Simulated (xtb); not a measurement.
# GFN2-xTB run of C3H9BrGeO (SMILES CC(CBr)[O][GeH3])

Aim: a geometry optimisation of C3H9BrGeO. 

The calculation is run with xtb 6.7.1.

8 further runs of the same task are left out: 8 set aside as unsound or not needed.

### Step 1. Starting point

The species is C3H9BrGeO (15 atoms), meant as a singlet with charge 0. SMILES: `CC(CBr)[O][GeH3]`. Geometry: a GFN2-xTB relaxation, a rough one for these elements and not checked as a minimum. This is one conformer, not always the lowest. The run starts from this shape.

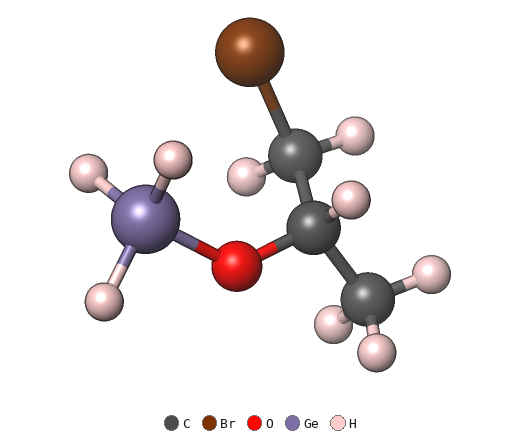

The structure, seen from a chosen angle (carbon dark grey, bromine brown, oxygen red, germanium purple, hydrogen pink).

### Step 2. A structure relaxation at GFN2-xTB

.CHRG reads:

```
0
```

.UHF reads:

```
0
```

mol.xyz reads:

```xyz
15

C     -1.69826000    -0.68115000    -0.81389000
C     -0.64640000    -0.05185000     0.10003000
C      0.06706000    -1.15180000     0.87551000
Br     1.12039000    -0.40281000     2.32299000
O      0.23002000     0.68410000    -0.70484000
Ge     1.68761000     1.57480000    -0.28701000
H     -1.22668000    -1.39809000    -1.48187000
H     -2.46702000    -1.17969000    -0.22956000
H     -2.15572000     0.10028000    -1.41468000
H     -1.14866000     0.61628000     0.81665000
H     -0.64627000    -1.83690000     1.33038000
H      0.75459000    -1.69374000     0.22641000
H      1.44895000     2.47387000     0.88854000
H      1.84325000     2.31207000    -1.57285000
H      2.83714000     0.63462000    -0.05581000
```

On the command line:

```bash
$ xtb mol.xyz --opt vtight --gfn 2 | tee mol.out
```

The log of the run:

```text
* xtb version 6.7.1
[...]
          :  # basis functions                  45          :
[...]
          :  # electrons                        38          :
[...]
          :  Hamiltonian                  GFN2-xTB          :
[...]
          :  net charge                          0          :
          :  unpaired electrons                  0          :
[...]
   *** convergence criteria satisfied after 15 iterations ***
[...]
   *** GEOMETRY OPTIMIZATION CONVERGED AFTER 12 ITERATIONS ***
[...]
   *** convergence criteria satisfied after 3 iterations ***
[...]
         ::                     SUMMARY                     ::
         :::::::::::::::::::::::::::::::::::::::::::::::::::::
         :: total energy             -21.109558072703 Eh    ::
         :: gradient norm              0.000042442567 Eh/a0 ::
         :: HOMO-LUMO gap              5.046735461114 eV    ::
         ::.................................................::
         :: SCC energy               -21.274728738990 Eh    ::
         :: -> isotropic ES            0.022791343060 Eh    ::
         :: -> anisotropic ES          0.001473184200 Eh    ::
         :: -> anisotropic XC         -0.000564543068 Eh    ::
         :: -> dispersion             -0.011176189218 Eh    ::
         :: repulsion energy           0.165170666287 Eh    ::
         :: add. restraining           0.000000000000 Eh    ::
         :: total charge              -0.000000000000 e     ::
         :::::::::::::::::::::::::::::::::::::::::::::::::::::
[...]
        19        2.0000           -0.4142852             -11.2733 (HOMO)
        20                         -0.2288211              -6.2265 (LUMO)
[...]
     #   Z          covCN         q      C6AA      α(0)
     1   6 C        3.755    -0.117    22.788     6.807
     2   6 C        3.824     0.139    18.320     6.091
     3   6 C        3.745     0.008    20.505     6.460
     4  35 Br       1.081    -0.151   189.224    22.179
     5   8 O        1.632    -0.363    20.162     6.061
     6  32 Ge       3.718     0.208   167.511    23.236
     7   1 H        0.925     0.051     2.310     2.377
     8   1 H        0.925     0.042     2.421     2.433
     9   1 H        0.925     0.063     2.161     2.299
    10   1 H        0.923     0.022     2.710     2.574
    11   1 H        0.926     0.060     2.197     2.318
    12   1 H        0.926     0.062     2.178     2.308
    13   1 H        0.938    -0.002     3.087     2.747
    14   1 H        0.940    -0.012     3.264     2.825
[...]
     #   Z sym  total        # sym  WBO       # sym  WBO       # sym  WBO
 ---------------------------------------------------------------------------
     1   6 C    3.993 --     2 C    0.990     7 H    0.986     8 H    0.985
                             9 H    0.982
     2   6 C    3.960 --     3 C    0.997     1 C    0.990     5 O    0.988
                            10 H    0.964
     3   6 C    3.952 --     2 C    0.997    12 H    0.977    11 H    0.977
                             4 Br   0.968
     4  35 Br   1.099 --     3 C    0.968
     5   8 O    2.266 --     6 Ge   1.107     2 C    0.988
     6  32 Ge   3.695 --     5 O    1.107    14 H    0.838    15 H    0.830
                            13 H    0.829
     7   1 H    0.997 --     1 C    0.986
     8   1 H    0.998 --     1 C    0.985
     9   1 H    0.996 --     1 C    0.982
[...]
molecular dipole:
                 x           y           z       tot (Debye)
 q only:       -0.288      -0.317      -0.177
   full:       -0.816      -0.586      -0.794       3.255
molecular quadrupole (traceless):
[...]
          | TOTAL ENERGY              -21.109558072703 Eh   |
          | GRADIENT NORM               0.000042442567 Eh/α |
          | HOMO-LUMO GAP               5.046735461114 eV   |
           -------------------------------------------------
[...]
```

Standard error:

```text
normal termination of xtb
```

It also wrote xtbopt.xyz:

```text
15
 energy: -21.109558072703 gnorm: 0.000042442567 xtb: 6.7.1
C           -1.69380818731457       -0.68879131623974       -0.82035808185890
C           -0.66267671991312       -0.04443108682494        0.10647593206008
C            0.07182133374724       -1.13544424955321        0.87451239923115
Br           1.09441509638274       -0.37823309737260        2.33922352274819
O            0.19954927935096        0.72147355291547       -0.68419425213624
Ge           1.68818277176723        1.56589156975808       -0.28263443815232
H           -1.19921963066321       -1.37703240023681       -1.50176399515071
H           -2.44635201921990       -1.22283729841097       -0.24645380776866
H           -2.17629640298395        0.08800902694524       -1.40684712463061
H           -1.18554467439299        0.60394093717286        0.82685247587192
H           -0.62546541197522       -1.84531227044948        1.31510016406917
H            0.77926905897658       -1.64942867786215        0.22457334845279
H            1.49835050937571        2.47465195768220        0.89516167696737
H            1.84516351789494        2.29681415592842       -1.57258372671718
H            2.81261147896758        0.59071919654760       -0.06706409298606
```

It took 0.36 s on 1 thread of Intel Xeon at 2.50GHz (Skylake/Cascade Lake), shared host.

Steps, from the record of the run:

```
step  energy from the first frame kept (eV)
   0                                 0.0000
   1                                -0.0001
   2                                -0.0001
   3                                -0.0002
   4                                -0.0003
   5                                -0.0003
   6                                -0.0004
   7                                -0.0004
   8                                -0.0005
   9                                -0.0005
  10                                -0.0005
  11                                -0.0005
```

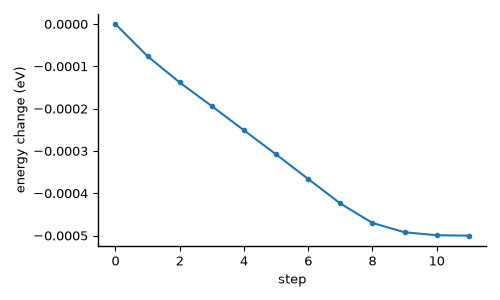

Energy along the run.

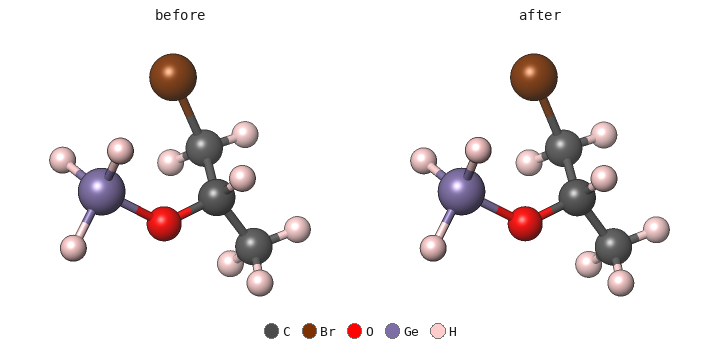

Before and after, at one scale.

After the run. Bond lengths: C1–C2 1.529 Å, C2–C3 1.523 Å, C3–Br4 1.940 Å, C2–O5 1.398 Å, O5–Ge6 1.758 Å, C1–H7 1.087 Å, C1–H8 1.087 Å, C1–H9 1.086 Å, C2–H10 1.101 Å, C3–H11 1.088 Å, C3–H12 1.090 Å, Ge6–H13 1.500 Å, Ge6–H14 1.491 Å, Ge6–H15 1.504 Å. Some angles: C1–C2–C3 109.2°, C1–C2–O5 107.7°, C3–C2–O5 112.3°, C2–C3–Br4 110.8°, C2–O5–Ge6 131.0°, C1–C2–H10 108.9°, C3–C2–H10 108.7°, O5–C2–H10 109.9°, C2–C1–H7 109.9°, C2–C1–H8 110.7°.

### Step 3. Outcome

Level: GFN2-xTB.

```
                      quantity          value
       total energy at the end   -21.10956 Eh
                 dipole moment         3.25 D
                   HOMO energy      -11.27 eV
                   LUMO energy       -6.23 eV
                 HOMO–LUMO gap        5.05 eV
             dispersion energy  -29.34 kJ/mol
mean polarisability (D4 model)     93.5 bohr³
```

What this shows: At the final geometry: Bond lengths: C1–C2 1.529 Å, C2–C3 1.523 Å, C3–Br4 1.940 Å, C2–O5 1.398 Å, O5–Ge6 1.758 Å, C1–H7 1.087 Å, C1–H8 1.087 Å, C1–H9 1.086 Å, C2–H10 1.101 Å, C3–H11 1.088 Å, C3–H12 1.090 Å, Ge6–H13 1.500 Å, Ge6–H14 1.491 Å, Ge6–H15 1.504 Å. Some angles: C1–C2–C3 109.2°, C1–C2–O5 107.7°, C3–C2–O5 112.3°, C2–C3–Br4 110.8°, C2–O5–Ge6 131.0°, C1–C2–H10 108.9°, C3–C2–H10 108.7°, O5–C2–H10 109.9°, C2–C1–H7 109.9°, C2–C1–H8 110.7°. The optimisation took 12 steps and changed the energy by -0.000 eV.
